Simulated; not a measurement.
**The 1T-SnSe2 bilayer (AA) between two gates**

How do the bands of the 1T-SnSe2 bilayer (AA) follow a displacement field between two gates?

Program: an electronic-structure code. Level of theory: plane-wave DFT, PBE-D3(BJ), built-in PAW. Results are calculated unless marked as measured.

### Step 1. The starting structure

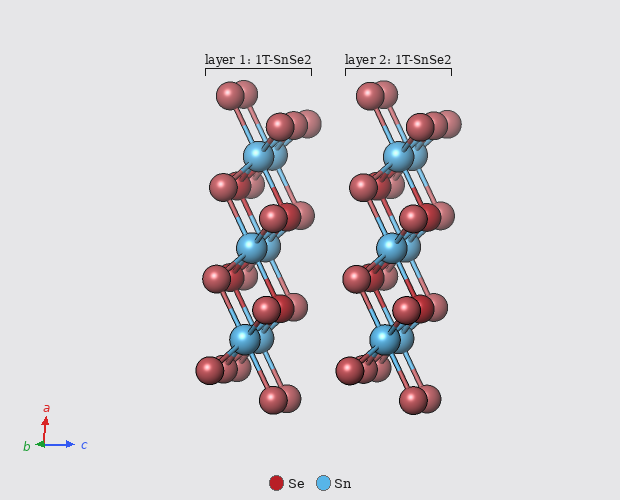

The starting structure, seen from the side, with the c axis across the page (selenium red, tin blue). 2×1×1 cells are drawn. Some periodic images of atoms are drawn too.

The cell holds 6 atoms: 4 Se and 2 Sn. Cell: a = 3.870 Å, b = 3.870 Å, c = 45.621 Å, α = 90.0°, β = 90.0°, γ = 120.0°. Regions: layer 1: 1T-SnSe2, 3 atoms (2 Se and 1 Sn); layer 2: 1T-SnSe2, 3 atoms (2 Se and 1 Sn). Vacuum lies along c.

### Step 2. Relaxation

The starting cell is a guess, so the in-plane lattice and the atoms are relaxed first, with the slab cut off from its images along the normal.

File input.yaml:

```yaml
crystal:
  lattice:
    - [3.87, 0.0, 0.0]
    - [-1.935, 3.3515183126, 0.0]
    - [0.0, 0.0, 45.6209780866]
  atoms:
    - { symbol: Se, position: [0.6666666667, 0.3333333333, 0.4197630301] }
    - { symbol: Sn, position: [0.0, 0.0, 0.4428937162] }
    - { symbol: Se, position: [0.3333333333, 0.6666666667, 0.4660244022] }
    - { symbol: Se, position: [0.6666666667, 0.3333333333, 0.5339755978] }
    - { symbol: Sn, position: [0.0, 0.0, 0.5571062838] }
    - { symbol: Se, position: [0.3333333333, 0.6666666667, 0.5802369699] }
  periodic: [true, true, false]
kpoints:
  mp_grid: { grid: [12, 12, 1] }
hamiltonian:
  xc: pbe
  dispersion: d3bj
scf:
  occupations: { method: fermi_dirac, width: 0.05 }
  convergence: { dr2_threshold: 1.0e-09 }
relax:
  f_tol: 0.004
  max_steps: 90
  cell: {}
output:
  write_potential: true
  write_density: true
  volumetric_format: npy
```

Run with:

```console
dft run input.yaml --threads 4 --pin off --max-ram 8192MiB --backend cpu --events-out ev --progress --plain --runs-dir out
```

Numbers of over 12 decimals in the logs are rounded to 6 here.

What it wrote:

```text
Warning: relax.cell: scf.convergence.dr2_threshold = 1e-9 eV is looser than the 1.99989145901e-10 eV advised for a relaxation that steers and ends on the stress (1e-10 eV for each atom of the cell: 6, times the square of relax.cell.stress_2d_tol = 0.05 N/m over 17.3 Å (the atoms' height at the walk's start and 5 Å past either face), 2.887e-2 GPa, over a crystal's default 0.05). What an SCF threshold leaves in a stress goes as its square root, and in the free energy as the threshold itself, and one threshold admits the most on a small cell: [figures from the program's tests cut] Set scf.convergence.dr2_threshold to 1.99989145901e-10 eV or tighter. [rest of the remark cut]
Engine: dft, x86_64-unknown-linux-gnu
Pseudopotentials: kind: paw
Pseudopotential: Se, paw, valence charge 16, recommended cutoff 420 eV (normal), Se.paw
Pseudopotential: Sn, paw, valence charge 14, recommended cutoff 420 eV (normal), Sn.paw
Functional definition: PBE
  parameter kappa = 0.804
  parameter beta = 0.066725
  exchange = pbe_x(kappa = kappa, mu = beta*pi^2/3)
  correlation = pbe_c(beta = beta)
Crystal: 6 atoms, lattice volume = 591.721 Å³
Basis set: ecut = 420 eV, 11673 PW (Γ), exchange–correlation on 54×54×640 points (8 copies of the dense FFT grid, shifted against one another)
Bands: 56, of which v1, the nominal top of the filled ones, is band 46 counted from 1 (45 counted from 0)
Symmetry: 12 space group operations
Space group: P-3m1 (ITA 164), of the structure as read, at distance tolerance 8.4e-5 Å
k-points: 19 of 144
Non-local potential: Se, projectors of the file, l = 0: 2, l = 1: 2, l = 2: 3, l = 3: 1
Non-local potential: Sn, projectors of the file, l = 0: 2, l = 1: 2, l = 2: 2, l = 3: 2
PAW form: soft (Blöchl's): semilocal exchange-correlation on the pseudo side does not see the compensation charge
PAW one-centre angular grid: Se, 590 points (default); XC on 64 Gauss nodes
PAW one-centre angular grid: Sn, 590 points (default); XC on 64 Gauss nodes
Initial density: superposition of atomic densities (neutral atoms: chi_scale 0, normalization atom), corrected by the library's trained network
Initial wavefunctions: pseudopotential atomic-orbital guess
Functional: x = pbe(κ = 0.804, μ = 0.219515), c = pbe(β = 0.066725)
SCF iter   1: F=—  HF=-33922.988709 eV  |F-HF|=—  |Δ(HF+E_count)|=         —  Δρ=1.99e-3  dr2=6.33e-2  ethr=1.77e-3  ⟨swp⟩=14.5  Hψ=6514  notcnv=0  defer=21
preconditioner: auto → LDOS  [insulator: Δε(μ)=0.368 eV  Ē_g=17.060 eV  σ=0.050 eV  W_gap=0.87  n_scr=94 (ndim 8)  ℏωp=11.0 eV  f_vac=0.760  D(μ)=0.07/eV (n_scr^D=2)  ε∞_Penn≈1.4  β→1.0]
SCF iter   2: F=—  HF=-33923.006902 eV  |F-HF|=—  |Δ(HF+E_count)|=   1.82e-2  Δρ=2.11e-3  dr2=1.60e-1  ethr=6.88e-5  ⟨swp⟩=5.2  Hψ=3178  notcnv=0  defer=67
preconditioner: auto → Resta (q_TF=auto, 2.001 Å⁻¹)  ε∞=1.4  [insulator: Δε(μ)=0.389 eV  Ē_g=17.052 eV  σ=0.050 eV  W_gap=0.90  n_scr=94 (ndim 8)  ℏωp=11.0 eV  f_vac=0.761  D(μ)=0.05/eV (n_scr^D=0)  ε∞_Penn≈1.4  vacuum switching on, ρ_ref=2.1e-2 e/Å³  β→0.5]
SCF iter   3: F=—  HF=-33922.975217 eV  |F-HF|=—  |Δ(HF+E_count)|=   3.17e-2  Δρ=3.74e-4  dr2=3.34e-3  ethr=6.88e-5  ⟨swp⟩=4.1  Hψ=2067  notcnv=0  defer=67
SCF iter   4: F=—  HF=-33922.975026 eV  |F-HF|=—  |Δ(HF+E_count)|=   1.91e-4  Δρ=1.75e-4  dr2=2.64e-4  ethr=3.64e-6  ⟨swp⟩=3.4  Hψ=1871  notcnv=0  defer=67
SCF iter   5: F=—  HF=-33922.975100 eV  |F-HF|=—  |Δ(HF+E_count)|=   7.39e-5  Δρ=6.22e-5  dr2=1.56e-5  ethr=2.87e-7  ⟨swp⟩=3.4  Hψ=1908  notcnv=0  defer=67
SCF iter   6: F=—  HF=-33922.975115 eV  |F-HF|=—  |Δ(HF+E_count)|=   1.47e-5  Δρ=1.55e-5  dr2=1.24e-6  ethr=1.70e-8  ⟨swp⟩=3.1  Hψ=2162  notcnv=0  defer=67
SCF iter   7: F=—  HF=-33922.975168 eV  |F-HF|=—  |Δ(HF+E_count)|=   5.33e-5  Δρ=3.69e-6  dr2=8.26e-8  ethr=1.35e-9  ⟨swp⟩=3.3  Hψ=2113  notcnv=0  defer=67
SCF iter   8: F=—  HF=-33922.975168 eV  |F-HF|=—  |Δ(HF+E_count)|=   6.78e-8  Δρ=1.62e-6  dr2=1.86e-8  ethr=8.97e-11  ⟨swp⟩=3.1  Hψ=2218  notcnv=0  defer=67
SCF iter   9: F=—  HF=-33922.975168 eV  |F-HF|=—  |Δ(HF+E_count)|=   8.63e-9  Δρ=4.58e-7  dr2=1.26e-9  ethr=2.02e-11  ⟨swp⟩=3.3  Hψ=2375  notcnv=0  defer=67
SCF iter  10: F=-33922.975168 eV  HF=-33922.975168 eV  |F-HF|=5.82e-11  |Δ(HF+E_count)|=   1.54e-9  Δρ=1.35e-7  dr2=1.05e-10  ethr=1.09e-12  ⟨swp⟩=12.4  Hψ=7911  notcnv=0
SCF 1 converged in 10 iterations: F = -33922.975168 eV  dr2 = 1.05e-10
  greatest PAW one-centre occupation: 1.000 electrons in one spin orbital (limit 2), on the Se atom at site 3 (counted from 0), in its partial waves of l = 2
relax step   1: F+E_penalty+E_count = -33922.97516820 eV  Δ(F+E_penalty+E_count) = +0.000e0 eV  max|allowed force component| = 5.184e0 eV/Å  Δτ_max = 0.0000 Å  P = +35.888 N/m  Ω = 591.721 Å³  fix = [c, alpha, beta]  reactions: c +0.000 N/m  (10 SCF iters, accepted)
Crystal: 6 atoms, lattice volume = 608.603 Å³
Basis set: ecut = 420 eV, 12057 PW (Γ), exchange–correlation on 54×54×640 points (8 copies of the dense FFT grid, shifted against one another)
Initial density: handed on by an earlier stage of this run
Initial wavefunctions: those handed on with the density
iter 1 solved again at ethr=1.74e-4 eV; its pass at ethr=3.10e-3 eV (dr2=1.60e-1 eV) is discarded
SCF iter   1: F=—  HF=-33926.686617 eV  |F-HF|=—  |Δ(HF+E_count)|=         —  Δρ=4.85e-3  dr2=1.58e-1  ethr=1.74e-4  ⟨swp⟩=4.3  Hψ=6510  notcnv=0
preconditioner: auto → Resta (q_TF=auto, 1.991 Å⁻¹)  ε∞=1.7  [insulator: Δε(μ)=0.370 eV  Ē_g=10.393 eV  σ=0.050 eV  W_gap=0.91  n_scr=94 (ndim 8)  ℏωp=8.5 eV  f_vac=0.754  D(μ)=0.05/eV (n_scr^D=0)  ε∞_Penn≈1.7  vacuum switching on, ρ_ref=7.8e-3 e/Å³]
SCF iter   2: F=—  HF=-33926.647620 eV  |F-HF|=—  |Δ(HF+E_count)|=   3.90e-2  Δρ=2.27e-3  dr2=2.02e-2  ethr=1.72e-4  ⟨swp⟩=4.4  Hψ=2048  notcnv=0  defer=6
SCF iter   3: F=—  HF=-33926.647643 eV  |F-HF|=—  |Δ(HF+E_count)|=   2.35e-5  Δρ=1.02e-3  dr2=2.29e-2  ethr=2.20e-5  ⟨swp⟩=4.0  Hψ=2352  notcnv=0  defer=7
SCF iter   4: F=—  HF=-33926.645592 eV  |F-HF|=—  |Δ(HF+E_count)|=   2.05e-3  Δρ=4.98e-4  dr2=4.43e-3  ethr=2.20e-5  ⟨swp⟩=3.0  Hψ=1501  notcnv=0  defer=8
SCF iter   5: F=—  HF=-33926.645385 eV  |F-HF|=—  |Δ(HF+E_count)|=   2.07e-4  Δρ=1.61e-4  dr2=1.95e-4  ethr=4.82e-6  ⟨swp⟩=3.0  Hψ=1642  notcnv=0  defer=8
SCF iter   6: F=—  HF=-33926.645426 eV  |F-HF|=—  |Δ(HF+E_count)|=   4.10e-5  Δρ=4.52e-5  dr2=1.64e-5  ethr=2.12e-7  ⟨swp⟩=3.4  Hψ=2091  notcnv=0  defer=8
SCF iter   7: F=—  HF=-33926.645439 eV  |F-HF|=—  |Δ(HF+E_count)|=   1.26e-5  Δρ=1.14e-5  dr2=8.06e-7  ethr=1.79e-8  ⟨swp⟩=3.7  Hψ=2389  notcnv=0  defer=8
[...]
SCF iter   9: F=—  HF=-33928.158711 eV  |F-HF|=—  |Δ(HF+E_count)|=   4.16e-9  Δρ=6.92e-7  dr2=4.27e-9  ethr=7.66e-11  ⟨swp⟩=3.9  Hψ=2429  notcnv=0  defer=10
SCF iter  10: F=-33928.158711 eV  HF=-33928.158711 eV  |F-HF|=3.71e-10  |Δ(HF+E_count)|=   4.83e-9  Δρ=1.70e-7  dr2=1.60e-10  ethr=1.09e-12  ⟨swp⟩=11.4  Hψ=7224  notcnv=0
SCF 3 converged in 10 iterations: F = -33928.158711 eV  dr2 = 1.60e-10
relax step   3: F+E_penalty+E_count = -33928.15871139 eV  Δ(F+E_penalty+E_count) = -1.513e0 eV  max|allowed force component| = 1.177e0 eV/Å  Δτ_max = 0.1945 Å  P = +3.280 N/m  Ω = 604.908 Å³  energy of the carried Pulay correction = -1.358e-3 eV  fix = [c, alpha, beta]  reactions: c +0.000 N/m  (10 SCF iters, accepted)
[...]
relax step   4: F+E_penalty+E_count = -33928.45787817 eV  Δ(F+E_penalty+E_count) = -2.992e-1 eV  max|allowed force component| = 1.690e-1 eV/Å  Δτ_max = 0.1941 Å  P = +0.449 N/m  Ω = 596.402 Å³  energy of the carried Pulay correction = -4.855e-4 eV  fix = [c, alpha, beta]  reactions: c +0.000 N/m  (9 SCF iters, accepted)
[...]
relax step   5: F+E_penalty+E_count = -33928.52795466 eV  Δ(F+E_penalty+E_count) = -7.008e-2 eV  max|allowed force component| = 8.181e-2 eV/Å  Δτ_max = 0.1943 Å  P = -0.977 N/m  Ω = 593.357 Å³  energy of the carried Pulay correction = -1.701e-4 eV  fix = [c, alpha, beta]  reactions: c -0.000 N/m  (10 SCF iters, accepted)
[...]
relax step   6: F+E_penalty+E_count = -33928.54534974 eV  Δ(F+E_penalty+E_count) = -1.740e-2 eV  max|allowed force component| = 9.144e-2 eV/Å  Δτ_max = 0.1034 Å  P = -0.567 N/m  Ω = 585.461 Å³  energy of the carried Pulay correction = +6.555e-4 eV  fix = [c, alpha, beta]  reactions: c -0.000 N/m  (9 SCF iters, accepted)
[...]
relax step   7: F+E_penalty+E_count = -33928.54943431 eV  Δ(F+E_penalty+E_count) = -4.085e-3 eV  max|allowed force component| = 1.404e-2 eV/Å  Δτ_max = 0.0505 Å  P = -0.040 N/m  Ω = 580.960 Å³  energy of the carried Pulay correction = +1.131e-3 eV  fix = [c, alpha, beta]  reactions: c -0.000 N/m  (9 SCF iters, accepted)
[...]
relax step   8: F+E_penalty+E_count = -33928.54946135 eV  Δ(F+E_penalty+E_count) = -2.704e-5 eV  max|allowed force component| = 1.623e-3 eV/Å  Δτ_max = 0.0024 Å  P = -0.011 N/m  Ω = 580.987 Å³  energy of the carried Pulay correction = +1.128e-3 eV  fix = [c, alpha, beta]  reactions: c -0.000 N/m  (6 SCF iters, accepted)
Initial wavefunctions: pseudopotential atomic-orbital guess (no wavefunctions were taken with the density)
iter 1 solved again at ethr=5.18e-7 eV; its pass at ethr=3.10e-3 eV (dr2=4.76e-4 eV) is discarded
SCF iter   1: F=—  HF=-33928.548857 eV  |F-HF|=—  |Δ(HF+E_count)|=         —  Δρ=9.00e-6  dr2=1.01e-7  ethr=5.18e-7  ⟨swp⟩=5.8  Hψ=9590  notcnv=0
eigensolver tolerance schedule: the retry pair's looser diagonalisation over-reported the residual by 4703.75 of it (diagonalisation noise at 3.67 of the residual, at the tolerance the schedule requests for it); recorded, not acted on — ethr = c·dr2/N_el stays at c = 1.0e-1
SCF iter   2: F=—  HF=-33928.548874 eV  |F-HF|=—  |Δ(HF+E_count)|=   1.77e-5  Δρ=4.69e-6  dr2=4.82e-8  ethr=1.10e-10  ⟨swp⟩=5.1  Hψ=3409  notcnv=0
SCF iter   3: F=—  HF=-33928.548874 eV  |F-HF|=—  |Δ(HF+E_count)|=   4.19e-8  Δρ=2.16e-6  dr2=1.22e-8  ethr=5.24e-11  ⟨swp⟩=2.8  Hψ=1645  notcnv=0
SCF iter   4: F=—  HF=-33928.548874 eV  |F-HF|=—  |Δ(HF+E_count)|=   1.15e-8  Δρ=7.22e-7  dr2=9.96e-9  ethr=1.33e-11  ⟨swp⟩=2.9  Hψ=1549  notcnv=0
SCF iter   5: F=—  HF=-33928.548874 eV  |F-HF|=—  |Δ(HF+E_count)|=  5.31e-10  Δρ=4.75e-7  dr2=6.27e-9  ethr=1.08e-11  ⟨swp⟩=2.3  Hψ=1316  notcnv=0
SCF iter   6: F=—  HF=-33928.548874 eV  |F-HF|=—  |Δ(HF+E_count)|=  1.53e-10  Δρ=1.99e-7  dr2=1.04e-9  ethr=6.82e-12  ⟨swp⟩=1.9  Hψ=1320  notcnv=0
SCF iter   7: F=-33928.548874 eV  HF=-33928.548874 eV  |F-HF|=1.75e-10  |Δ(HF+E_count)|=  4.80e-10  Δρ=4.98e-8  dr2=5.95e-11  ethr=1.09e-12  ⟨swp⟩=13.5  Hψ=6968  notcnv=0
SCF 9 converged in 7 iterations: F = -33928.548874 eV  dr2 = 5.95e-11
relax step   9: F+E_penalty+E_count = -33928.54887433 eV  Δ(F+E_penalty+E_count) = +5.870e-4 eV  max|allowed force component| = 1.815e-3 eV/Å  Δτ_max = 0.0000 Å  P = -0.047 N/m  Ω = 580.987 Å³  fix = [c, alpha, beta]  reactions: c -0.000 N/m  stress off target by 4.73e-2 N/m on what of the cell is left free  SCF on the basis re-selected at this cell (its energy is not comparable with the rows above)  (7 SCF iters)
basis re-selected at this cell: Δ(F+E_penalty+E_count) = +5.870e-4 eV, ΔP = -0.037 N/m vs the last step (what re-selecting the basis moved, of the pressure what is left beyond the Pulay correction that the steps carried, after the strain that the cell walked since its last selection, with what the two solves' SCF thresholds leave and, on support functions, any second-order correction that the steps lacked; it is no m [...]
SCF converged after 7 iterations
Free energy (F): -33928.548874 eV
Harris-Foulkes:  -33928.548874 eV  (|F-HF|=1.75e-10)
Internal energy: -33928.548757 eV  (E = F + TS)
E sigma→0 (E₀):  -33928.548816 eV
Entropy (-TS):   -0.000118 eV (-0.020 meV/atom)
Fermi energy:    -5.574229 eV
--- Per-component energies (eV) ---
  E_band       = -3001.108969
  E_kinetic    = 848.156481
  E_local      = -468257.161125  (includes V_loc(G=0)·N_el)
  E_nonlocal   = -2444.745652
  E_hartree    = 233641.984195
  E_xc         = -1178.876558
  E_vxc        = -581.553289  (∫ρ·V_xc dr)
  E_paw        = -15927.426710  (= ΣΔE_a)
  E_vpaw       = 150.231244  (= ΣTr[D̂ρ^β])
  E_aug_tail   = -0.002421  (compensation charges beyond the density's cutoff)
  E_ewald      = 219391.361088
  E_disp       = -1.838053  (pairwise vdW)
  E_smearing   = -0.000118  (= −TS)
  E_closure    = -0.000000  (closes the sum)
  Σ components = -33928.548874   (vs F -33928.548874, Δ=0.00e0)
--- Forces (eV/Å), atoms counted from 1 ---
  atom   1  Se     0.00000000    -0.00000000    -0.00094356
  atom   2  Sn    -0.00000000     0.00000000    -0.00021710
  atom   3  Se     0.00000000     0.00000000     0.00181482
  atom   4  Se     0.00000000    -0.00000000    -0.00181482
  atom   5  Sn     0.00000000    -0.00000000     0.00021710
  atom   6  Se     0.00000000     0.00000000     0.00094356
  max |Σ_I F_I| component: 8.10e-18 eV/Å
--- 2D stress c σ (N/m, compression-positive) ---
       -0.047349       0.000000       0.000000
        0.000000      -0.047349      -0.000000
        0.000000      -0.000000      -0.000000
  P = ½ c Tr σ = -0.0473 N/m
--- Band table (eV; the first three rows and the last of 19) ---
  k-point 0: bands = [... 42 lower, -6.1574, -6.1574, -6.0382, -6.0382, -4.6735, -3.7885, -2.9089, -2.7978, ... 6 higher]
  k-point 1: bands = [... 42 lower, -6.4315, -6.2605, -6.1086, -5.9652, -4.1750, -3.6612, -2.4899, -2.3979, ... 6 higher]
  k-point 2: bands = [... 42 lower, -7.0788, -6.2253, -6.1383, -5.9402, -3.9310, -3.6326, -2.2097, -1.8405, ... 6 higher]
  k-point 18: bands = [... 42 lower, -7.2738, -7.2738, -6.4872, -6.4872, -4.6056, -3.8655, -1.1573, -1.1573, ... 6 higher]
  the weakly bound empty levels are not read free of the cell's end (no_gap_told)
--- Relaxed structure (8 steps of the walk, 8 accepted, 1 SCFs on fresh bases) ---
  F+E_penalty+E_count = -33928.54887433 eV   max|allowed force component| = 1.815e-3 eV/Å   (the final SCF, on the basis selected at the relaxed cell)
  cell:  # Å, volume = 580.9872 Å³
    - [3.834738, 0, 0]
    - [-1.917369, 3.320980, 0]
    - [0, 0, 45.6209780866]
  atoms:
    - { symbol: Se, position: [0.666667, 0.333333, 0.399346] }
    - { symbol: Sn, position: [-2.157896306201706e-18, -4.315792612403377e-18, 0.434326] }
    - { symbol: Se, position: [0.333333, 0.666667, 0.469332] }
    - { symbol: Se, position: [0.666667, 0.333333, 0.530668] }
    - { symbol: Sn, position: [2.1578963062017036e-18, 4.3157926124033756e-18, 0.565674] }
    - { symbol: Se, position: [0.333333, 0.666667, 0.600654] }
```

Run time: 91 s. Hardware: 4 threads of Intel Xeon Platinum 8375C at 2.90GHz (Ice Lake), shared host; peak memory 1.4 GiB; 5.7 min of CPU time.

Step by step:

| step | energy less that of the first step (eV) | largest force component (eV/Å) | volume (Å³) |
| --- | --- | --- | --- |
| 1 | 0.0000 | 5.1836 | 591.72 |
| 2 | -3.6703 | 2.9305 | 608.60 |
| 3 | -5.1835 | 1.1771 | 604.91 |
| 4 | -5.4827 | 0.1690 | 596.40 |
| 5 | -5.5528 | 0.0818 | 593.36 |
| 6 | -5.5702 | 0.0914 | 585.46 |
| 7 | -5.5743 | 0.0140 | 580.96 |
| 8 | -5.5743 | 0.0016 | 580.99 |
| 9* | -5.5737 | 0.0018 | 580.99 |

Relaxation steps marked * repeat the geometry before them on a plane-wave basis chosen anew for their cell, so energy and pressure can jump there.

The run keeps the 12 symmetry operations that it works with, so distortions that break them were not tested.

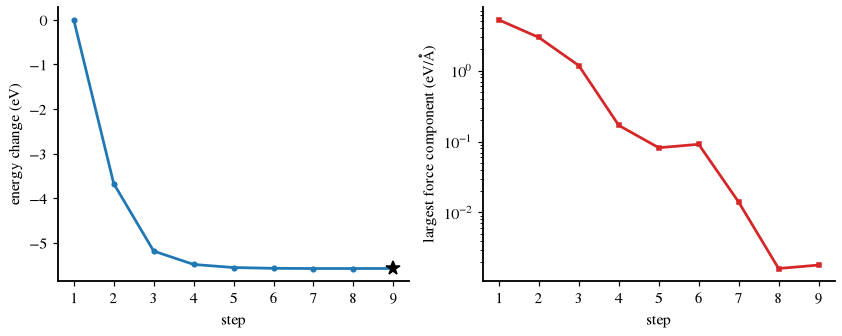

Energy and largest force along the relaxation. Stars mark steps on a basis chosen anew.

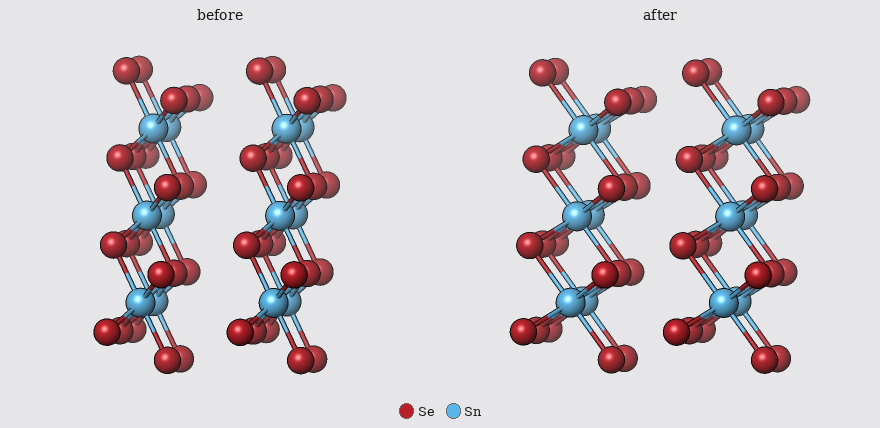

Before and after, at one scale.

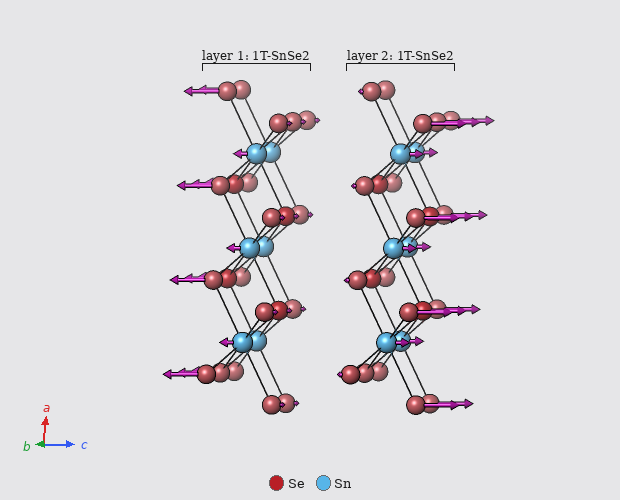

Displacements in the relaxation, exaggerated, measured against the changing cell; the longest in the cell stands for 0.93 Å. 2×1×1 cells are drawn. Some periodic images of atoms are drawn too.

| cell as run | before | after | change |
| --- | --- | --- | --- |
| a (Å) | 3.870 | 3.835 | -0.9 % |
| b (Å) | 3.870 | 3.835 | -0.9 % |

The atoms that moved most (Å, along periodic axes as changes of fractional coordinates times the final cell, across vacuum about the mean position):

| atom | dx | dy | dz | length |
| --- | --- | --- | --- | --- |
| Se1 | 0.000 | 0.000 | -0.931 | 0.931 |
| Se6 | 0.000 | 0.000 | 0.931 | 0.931 |
| Sn5 | 0.000 | 0.000 | 0.391 | 0.391 |
| Sn2 | 0.000 | 0.000 | -0.391 | 0.391 |
| Se3 | 0.000 | 0.000 | 0.151 | 0.151 |
| Se4 | 0.000 | 0.000 | -0.151 | 0.151 |

Final coordinates:

```xyz
6
Lattice="3.8347 0.0000 0.0000 -1.9174 3.3210 0.0000 0.0000 0.0000 45.6210" Properties=species:S:1:pos:R:3
Se    1.9174    1.1070   18.2186
Sn    0.0000    0.0000   19.8144
Se    0.0000    2.2140   21.4114
Se    1.9174    1.1070   24.2096
Sn    0.0000    0.0000   25.8066
Se    0.0000    2.2140   27.4024
```

Numbers from this step:

- energy at zero smearing: -33928.5488 eV

The lattice constant a goes from 3.870 to 3.835 Å.

[end of part 1 of 3]

[Logs are printed without paths, hosts, clocks, repeated set-up lines and the standing remarks that a program may print on its own settings, such as how far it seeks lower states.]

[Hosts, paths, dates, database ids (printed as entryN), source tags and the programs' standing remarks are cut or masked in the printed files.]

[Maps of the electrostatic potential energy from the program leave out the sawtooth potential of an applied field or a dipole correction, so their vacuum need not be flat; planar profiles and work functions include it.]
